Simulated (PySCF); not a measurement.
## Run report: C3H3F3Ge, NMR shielding calculation

C3H3F3Ge, SMILES C#[C][GeH2][C](F)(F)F, computed with GIAO PBE0/pcSseg-1 NMR shielding, non-relativistic, gas phase (PySCF 2.14.0).

The geometry comes from this level: GFN2-xTB. It belongs to a series of runs on one base structure; here: PBE0/pcSseg-1; level_shift 0.2. Figures and captions count atoms from 1; the log counts them from 0 in places.

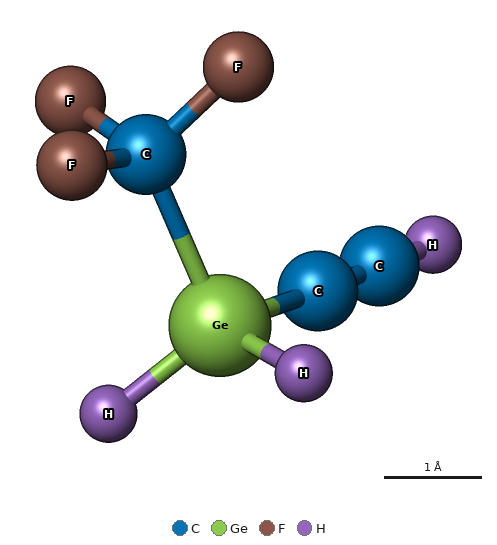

The structure (ball-and-stick view, seen at a tilt). Sticks mark near contacts. Bond lengths as drawn: C–C 1.20 Å, C–F 1.34 to 1.35 Å, C–Ge 1.89 to 2.00 Å, C–H 1.05 Å and Ge–H 1.49 to 1.50 Å.

## Input file
```
{"job": {"kind": "nmr", "xc": "PBE0", "basis": "pcSseg-1", "pop": false, "scf": {"level_shift": 0.2}}, "charge": 0, "multiplicity": 1}
C      2.622632    -0.461721    -0.126903
C      1.448759    -0.572034    -0.367626
Ge    -0.401730    -0.701117    -0.722507
C     -1.245782     0.855086     0.216756
F     -1.043324     0.822138     1.545541
F     -2.578637     0.895137     0.034775
F     -0.766164     2.033807    -0.216339
H      3.651038    -0.369475     0.081407
H     -0.988068    -1.946202    -0.138615
H     -0.689842    -0.550965    -2.181858
```

The first line tells a small driver script what to run in PySCF; the rest is the geometry in Å.

Run on 1 CPU thread, shared host.

Launched with:
```bash
OMP_NUM_THREADS=1 python <driver script> task.json out
```

## What the program printed
```
final grid: 97592 points
cycle   1  E = -2491.4270640778  dE =  3.527e-01  |g| = 1.253e+00  |ddm| = 3.131e+00
cycle   2  E = -2491.4328862038  dE = -5.822e-03  |g| = 1.295e+00  |ddm| = 1.310e+00
cycle   3  E = -2491.6390290153  dE = -2.061e-01  |g| = 1.530e-01  |ddm| = 5.428e-01
cycle   4  E = -2491.6438989347  dE = -4.870e-03  |g| = 2.749e-02  |ddm| = 1.366e-01
cycle   5  E = -2491.6440464867  dE = -1.476e-04  |g| = 1.052e-02  |ddm| = 2.790e-02
cycle   6  E = -2491.6440675749  dE = -2.109e-05  |g| = 4.520e-03  |ddm| = 1.112e-02
cycle   7  E = -2491.6440721123  dE = -4.537e-06  |g| = 7.290e-04  |ddm| = 3.748e-03
cycle   8  E = -2491.6440722997  dE = -1.873e-07  |g| = 2.200e-04  |ddm| = 1.113e-03
cycle   9  E = -2491.6440723231  dE = -2.339e-08  |g| = 9.955e-05  |ddm| = 4.312e-04
cycle  10  E = -2491.6440723273  dE = -4.220e-09  |g| = 3.433e-05  |ddm| = 1.734e-04
cycle  11  E = -2491.6440723279  dE = -5.675e-10  |g| = 1.445e-05  |ddm| = 6.351e-05
level shift removed, Fock matrix diagonalised once more
converged SCF energy = -2491.6440723279

GIAO shielding tensors (ppm)
atom      isotropic    diamagn.    paramagn.     s11        s22        s33       span
  0 C       79.753     259.220    -179.467     -8.350     -8.319    255.928    264.279
  1 C      106.465     268.108    -161.643     11.555     16.359    291.480    279.925
  2 Ge    1535.382    2752.162   -1216.779   1511.605   1525.360   1569.182     57.577
  3 C       47.762     245.293    -197.532     43.412     44.644     55.229     11.817
  4 F      236.225     474.988    -238.762    140.902    240.517    327.257    186.355
  5 F      238.392     472.155    -233.762    140.539    245.545    329.093    188.554
  6 F      236.226     474.407    -238.181    140.926    240.789    326.963    186.037
  7 H       29.724      32.873      -3.149     24.343     24.475     40.354     16.011
  8 H       27.248      26.492       0.756     20.729     22.193     38.821     18.093
  9 H       27.245      26.325       0.919     20.723     22.198     38.812     18.089
```

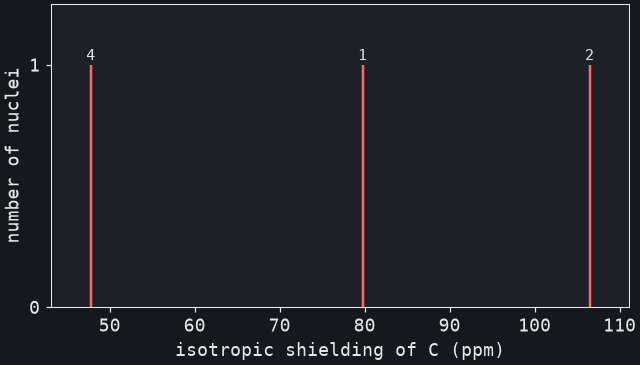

Isotropic shieldings of the carbon nuclei in this fixed geometry, labelled by atom number; shielding grows to the right, so chemical shift grows to the left. The least shielded is C4 (47.8 ppm), the most shielded C2 (106.5 ppm).

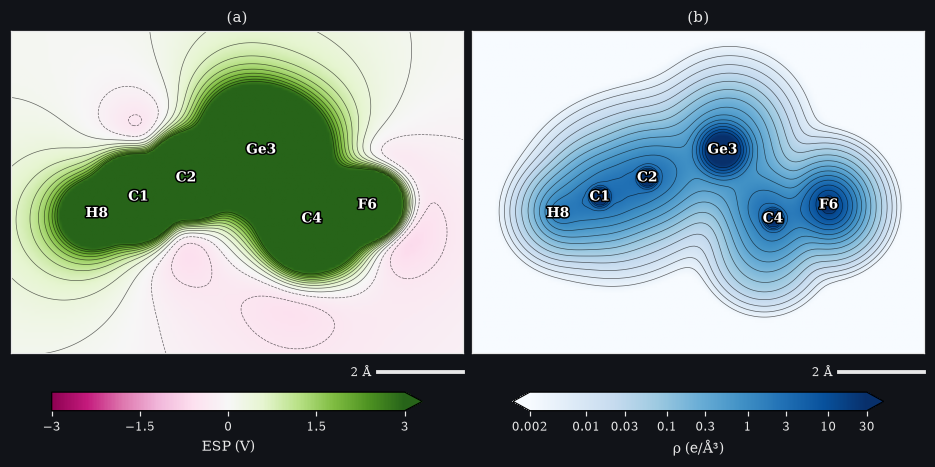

(a) electrostatic potential; (b) total electron density on the plane of atoms C2, Ge3 and C4. C–F (1.35 Å): ρ at the midpoint is about 2.3 e/Å³, with its minimum of 1.9 e/Å³ about 0.5 Å from C. C–H (1.05 Å): ρ at the midpoint is about 2.2 e/Å³. C–Ge (2.00 Å): ρ at the midpoint is about 0.87 e/Å³.

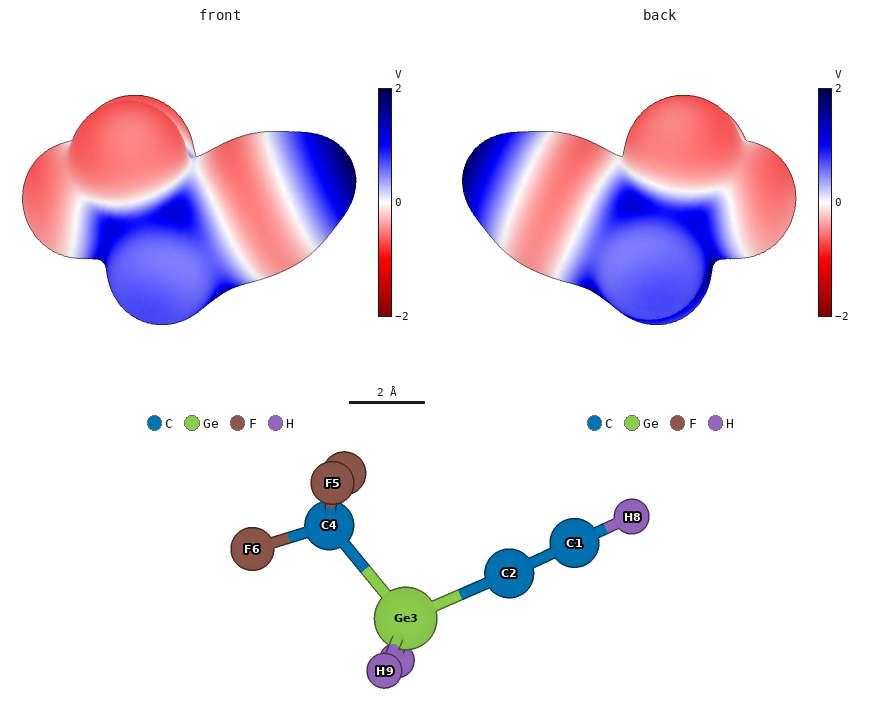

The molecular electrostatic potential painted on the density surface at 0.002 e/bohr³, seen at a tilt and from behind; the colour scale runs from red (negative) to blue (positive). The bare structure is drawn below in the same view. Its dipole moment is 2.38 D.

## Summary

```csv
quantity,value
outcome,converged
total energy,−2491.644072 hartree
HOMO,−8.60 eV
LUMO,−0.44 eV
dipole moment,2.38 D
"isotropic shielding, C",47.8 to 106.5 ppm
"isotropic shielding, Ge",1535.4 ppm
"isotropic shielding, F",236.2 to 238.4 ppm
"isotropic shielding, H",27.2 to 29.7 ppm
wall time,24 s
peak memory,0.79 GiB
```

## Remarks

Settings chosen away from the usual ones: PBE0/pcSseg-1; level_shift 0.2. Spin–orbit coupling is left out, which matters for the heavy atoms.

Hardware: one thread of Arm Neoverse V1. The machine was shared with other jobs.
